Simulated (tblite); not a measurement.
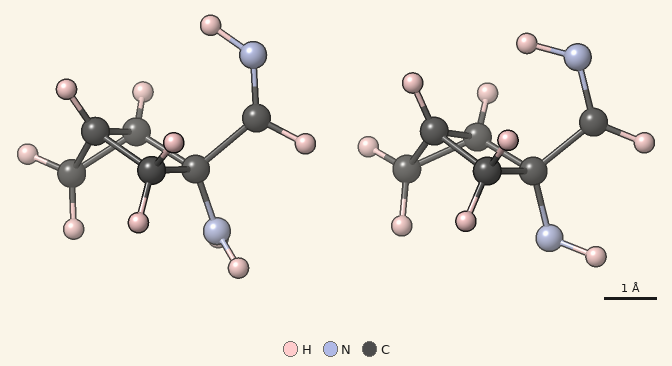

Two geometries of C6H10N2 (charge +1, multiplicity 2), drawn at one scale. One is the start of a relaxation, the other its converged end. A ball-and-stick model, seen at a tilt.

Computed with tblite 0.8.0, GFN2-xTB geometry optimisation, gas phase. 

Question: Which geometry has the lower energy?

Answer: The left one is the relaxed one. The atom that moves furthest after the best rigid fit is an H atom (0.52 Å). Largest moves by element: H 0.52 Å, N 0.23 Å, C 0.15 Å. Among the contacts that change: C–N 1.297 → 1.224 Å, C–N 1.449 → 1.379 Å, C–C 1.509 → 1.568 Å, C–C 1.489 → 1.533 Å. Bond angles that change, for instance: N–C–C 115.5° → 126.6°, C–N–H 110.1° → 120.3°, C–N–H 112.3° → 121.2°. Over 86 geometry steps the energy falls by 22.1 kcal/mol. The run took 0.54 s on 1 thread of Arm Neoverse V1, on a shared host.
